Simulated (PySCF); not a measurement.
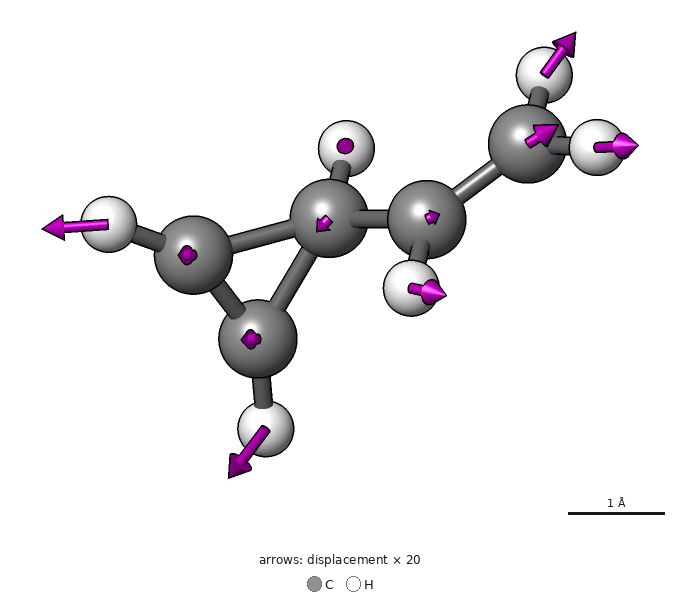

This is a relaxation of C$_{5}$H$_{6}$. The starting structure is drawn; purple arrows show the displacements, magnified 20 times. The two geometries are superimposed by the best rigid fit.

A ball-and-stick model, seen from a free direction.

The start comes from GFN2-xTB.

These are results of PBE0-D3(BJ)/def2-SVP geometry optimisation, gas phase in PySCF 2.14.0, density-fitted response routines, not measurements. 

**Atoms of which element are displaced furthest, and by how much?**

Hydrogen: up to 0.036 Å, against 0.020 Å for carbon.

**What happened in the run?**

The energy falls by 1.21 kcal/mol in 4 geometry steps. The largest force component goes from 0.99 to 0.0079 eV/Å. The largest moves after the best rigid fit, 0.036 Å, are those of H atoms. Largest moves by element: H 0.036 Å, C 0.020 Å. Among the contacts that change: C–H 1.062 → 1.087 Å, C–H 1.083 → 1.098 Å, C–C 1.323 → 1.336 Å, C–C 1.471 → 1.481 Å.

Cost: the PBE0-D3(BJ)/def2-SVP geometry optimisation behind this (11 atoms in its input) took 12 s of wall time on one thread (processor not recorded).
